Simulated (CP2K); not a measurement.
# BLYP-D3(BJ)/DZVP-MOLOPT-SR-GTH (core potential) run of C2H2O (ethynol)

What is the vertical ionisation energy of C2H2O (ethynol) at BLYP-D3(BJ)/DZVP-MOLOPT-SR-GTH (core potential)? 

The calculation is run with CP2K 2026.2.

### 1 The system as given

The species is C2H2O (5 atoms), meant as a singlet with charge 0. SMILES: `C#CO`. The coordinates come from a PBE0-D4/def2-TZVP relaxation.

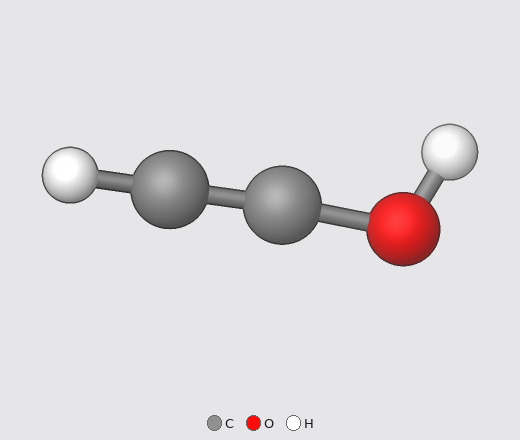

Viewed from a chosen angle; carbon grey, oxygen red, hydrogen white.

### 2 The energy at BLYP-D3(BJ)/DZVP-MOLOPT-SR-GTH (core potential)

calc.inp reads:

```
&GLOBAL
  PROJECT_NAME calc
  RUN_TYPE ENERGY
  PRINT_LEVEL MEDIUM
&END GLOBAL

&FORCE_EVAL
  METHOD Quickstep
  &DFT
    BASIS_SET_FILE_NAME BASIS_MOLOPT
    POTENTIAL_FILE_NAME GTH_POTENTIALS
    &QS
      METHOD GPW
      EPS_DEFAULT 1.0E-10
    &END QS
    # real-space grids
    &MGRID
      CUTOFF 400
      REL_CUTOFF 50
      NGRIDS 4
    &END MGRID
    &POISSON
      PERIODIC NONE
      POISSON_SOLVER MULTIPOLE
    &END POISSON
    &SCF
      SCF_GUESS ATOMIC
      EPS_SCF 1.0E-06
      MAX_SCF 80
      ADDED_MOS 3
      &DIAGONALIZATION
        ALGORITHM STANDARD
      &END DIAGONALIZATION
      &MIXING
        METHOD DIRECT_P_MIXING
        ALPHA 0.4
      &END MIXING
    &END SCF
    # exchange and correlation
    &XC
      &XC_FUNCTIONAL BLYP
      &END XC_FUNCTIONAL
      &VDW_POTENTIAL
        POTENTIAL_TYPE PAIR_POTENTIAL
        &PAIR_POTENTIAL
          TYPE DFTD3(BJ)
          PARAMETER_FILE_NAME dftd3.dat
          REFERENCE_FUNCTIONAL BLYP
          R_CUTOFF 15
        &END PAIR_POTENTIAL
      &END VDW_POTENTIAL
    &END XC
    # extra output
    &PRINT
      &MOMENTS
        PERIODIC F
        REFERENCE COM
        MAX_MOMENT 1
      &END MOMENTS
      &MO ON
        ENERGIES T
        OCCUPATION_NUMBERS T
        NDIGITS 6
        &EACH
          QS_SCF 0
        &END EACH
        ADD_LAST NUMERIC
      &END MO
      &HIRSHFELD OFF
      &END HIRSHFELD
    &END PRINT
  &END DFT
  &SUBSYS
    &CELL
      ABC 10.8 7.3 8.8
      PERIODIC NONE
    &END CELL
    &COORD
      UNIT bohr
      C     -1.9425629     0.0730379    -0.8013762
      C      0.0185571    -0.1001555     0.3153386
      O      2.0744846    -0.3328186     1.6438917
      H     -3.6762543     0.2303009    -1.8013625
      H      3.5257754     0.1296541     0.6435462
    &END COORD
    &TOPOLOGY
      &CENTER_COORDINATES
      &END CENTER_COORDINATES
    &END TOPOLOGY
    &KIND C
      BASIS_SET DZVP-MOLOPT-SR-GTH-q4
      POTENTIAL GTH-BLYP-q4
    &END KIND
    &KIND O
      BASIS_SET DZVP-MOLOPT-SR-GTH-q6
      POTENTIAL GTH-BLYP-q6
    &END KIND
    &KIND H
      BASIS_SET DZVP-MOLOPT-SR-GTH-q1
      POTENTIAL GTH-BLYP-q1
    &END KIND
  &END SUBSYS
&END FORCE_EVAL
```

Launch:

```console
OMP_NUM_THREADS=1 cp2k.psmp -i calc.inp > calc.out 2>&1
```

The program printed, shortened:

```text
CP2K| version string:                                       CP2K version 2026.2
[...]
 GLOBAL| Method name                                                        CP2K
[...]
 GLOBAL| Run type                                                         ENERGY
[...]
 DFT| Spin restricted Kohn-Sham (RKS) calculation                            RKS
 DFT| Multiplicity                                                             1
[...]
 DFT| Charge                                                                   0
[...]
 FUNCTIONAL| BECKE88:
 FUNCTIONAL| LYP:
[...]
 QS| Method:                                                                 GPW
[...]
 QS| Density cutoff [a.u.]:                                                200.0
[...]
 QS| Relative density cutoff [a.u.]:                                        25.0
[...]
                             - Atoms:                                          5
[...]
                             - Spherical basis functions:                     49
[...]
 Number of electrons:                                                         16
[...]
     1 P_Mix/Diag. 0.40E+00    0.5     0.97580534       -27.9980341829 -2.80E+01
[...]
    16 DIIS/Diag.  0.11E-05    0.5     0.00000071       -28.4360911460  1.46E-13
  *** SCF run converged in    16 steps ***
[...]
  Overlap energy of the core charge distribution:               0.00001624299855
  Self energy of the core charge distribution:                -71.24259432976207
  Core Hamiltonian energy:                                     21.32300053504273
  Hartree energy:                                              29.07859403344672
  Exchange-correlation energy:                                 -7.59085609696410
  Dispersion energy:                                           -0.00425153078763
  Total energy:                                               -28.43609114602580
[...]
                     Mulliken Population Analysis
 #  Atom  Element  Kind  Atomic population                           Net charge
       1     C        1          4.037108                             -0.037108
       2     C        1          3.938081                              0.061919
       3     O        2          6.203232                             -0.203232
       4     H        3          0.985830                              0.014170
       5     H        3          0.835750                              0.164250
 # Total charge                             16.000000                 -0.000000
[...]
  Dipole moment [Debye]
    X=  0.1325508E+01 Y=  0.4182129E+00 Z= -0.8864020E+00  Total=      1.6485094
 ENERGY| Total FORCE_EVAL ( QS ) energy [hartree]            -28.436091146025802
[...]
```

Run time: 9.6 s. Hardware: 1 thread of Arm Neoverse V2, shared host; peak memory 0.61 GiB.

### 3 The doublet cation, same level

molecule.inp reads:

```
&GLOBAL
  PROJECT_NAME molecule
  RUN_TYPE ENERGY
  PRINT_LEVEL MEDIUM
&END
&FORCE_EVAL
  METHOD QUICKSTEP
  &DFT
    BASIS_SET_FILE_NAME BASIS_MOLOPT
    POTENTIAL_FILE_NAME GTH_POTENTIALS
    CHARGE 1
    MULTIPLICITY 2
    SPIN_POLARIZED T
    &QS
      METHOD GPW
      EPS_DEFAULT 1.0E-10
    &END
    &MGRID
      CUTOFF 400
      REL_CUTOFF 50
      NGRIDS 4
    &END
    &POISSON
      PERIODIC NONE
      POISSON_SOLVER MULTIPOLE
    &END
    &SCF
      SCF_GUESS ATOMIC
      EPS_SCF 1.0E-06
      MAX_SCF 50
      &OT ON
        MINIMIZER DIIS
        PRECONDITIONER FULL_ALL
      &END
      &OUTER_SCF
        EPS_SCF 1.0E-06
        MAX_SCF 10
      &END
    &END
    &XC
      &XC_FUNCTIONAL BLYP
      &END
      &VDW_POTENTIAL
        POTENTIAL_TYPE PAIR_POTENTIAL
        &PAIR_POTENTIAL
          TYPE DFTD3(BJ)
          PARAMETER_FILE_NAME dftd3.dat
          REFERENCE_FUNCTIONAL BLYP
          R_CUTOFF 15
        &END
      &END
    &END
    &PRINT
      &MOMENTS
        PERIODIC F
        REFERENCE COM
        MAX_MOMENT 1
      &END
      &MO_CUBES
        NLUMO 5
        NHOMO -1
        WRITE_CUBE F
      &END
      &HIRSHFELD OFF
      &END
    &END
  &END
  &SUBSYS
    &CELL
      ABC [angstrom] 10.8 7.3 8.8
      PERIODIC NONE
    &END
    &COORD
      C     -1.027960     0.038650    -0.424070
      C      0.009820    -0.053000     0.166870
      O      1.097770    -0.176120     0.869910
      H     -1.945390     0.121870    -0.953240
      H      1.865760     0.068610     0.340550
    &END
    &TOPOLOGY
      &CENTER_COORDINATES
      &END
    &END
    &KIND C
      BASIS_SET DZVP-MOLOPT-SR-GTH-q4
      POTENTIAL GTH-BLYP-q4
    &END
    &KIND O
      BASIS_SET DZVP-MOLOPT-SR-GTH-q6
      POTENTIAL GTH-BLYP-q6
    &END
    &KIND H
      BASIS_SET DZVP-MOLOPT-SR-GTH-q1
      POTENTIAL GTH-BLYP-q1
    &END
  &END
&END
```

Launch:

```console
OMP_NUM_THREADS=1 cp2k.psmp -i molecule.inp > molecule.out 2>&1
```

The program printed, shortened:

```text
CP2K| version string:                                       CP2K version 2026.2
[...]
 GLOBAL| Method name                                                        CP2K
[...]
 GLOBAL| Run type                                                         ENERGY
[...]
 DFT| Spin unrestricted (spin-polarized) Kohn-Sham calculation               UKS
 DFT| Multiplicity                                                             2
[...]
 DFT| Charge                                                                   1
[...]
 FUNCTIONAL| BECKE88:
 FUNCTIONAL| LYP:
[...]
 QS| Method:                                                                 GPW
[...]
 QS| Density cutoff [a.u.]:                                                200.0
[...]
 QS| Relative density cutoff [a.u.]:                                        25.0
[...]
                             - Atoms:                                          5
[...]
                             - Spherical basis functions:                     49
[...]
 Number of electrons:                                                          8
[...]
     1 OT DIIS     0.15E+00    1.0     0.12542337       -26.5464122848 -2.65E+01
[...]
    39 OT DIIS     0.15E+00    1.1     0.00000094       -28.0811681335 -3.80E-10
  *** SCF run converged in    39 steps ***
[...]
  Overlap energy of the core charge distribution:               0.00001624300308
  Self energy of the core charge distribution:                -71.24259432976207
  Core Hamiltonian energy:                                     20.88782625622787
  Hartree energy:                                              29.51833716885374
  Exchange-correlation energy:                                 -7.24050194108651
  Dispersion energy:                                           -0.00425153078095
  Total energy:                                               -28.08116813354484
[...]
  Dipole moment [Debye]
    X= -0.2459937E+00 Y=  0.6354464E+00 Z= -0.2022026E+01  Total=      2.1337516
[...]
 HOMO - LUMO gap [eV] :    1.194777
 ENERGY| Total FORCE_EVAL ( QS ) energy [hartree]            -28.081168133544836
[...]
```

It took 45 s on 1 thread of Arm Neoverse V2, shared host; peak memory 0.77 GiB.

### 4 Summary of results

Level: BLYP-D3(BJ)/DZVP-MOLOPT-SR-GTH (core potential).

```
                                          quantity          value
                       singlet C2H2O: total energy   -28.43609 Eh
                      singlet C2H2O: dipole moment         1.65 D
                        singlet C2H2O: HOMO energy       -5.60 eV
                        singlet C2H2O: LUMO energy        1.03 eV
                      singlet C2H2O: HOMO–LUMO gap        6.63 eV
                  singlet C2H2O: dispersion energy  -11.16 kJ/mol
                      doublet cation: total energy   -28.08117 Eh
doublet cation: HOMO energy (highest over α and β)      -14.88 eV
 doublet cation: LUMO energy (lowest over α and β)      -13.68 eV
                 doublet cation: dispersion energy  -11.16 kJ/mol
                              doublet cation: ⟨S²⟩          0.753
vertical ionisation energy (to the doublet cation)       9.658 eV
```

What this shows: The vertical ionisation energy comes to 9.66 eV (932 kJ/mol). −ε(HOMO) before ionisation, 5.60 eV, is 4.06 eV below this ionisation energy.
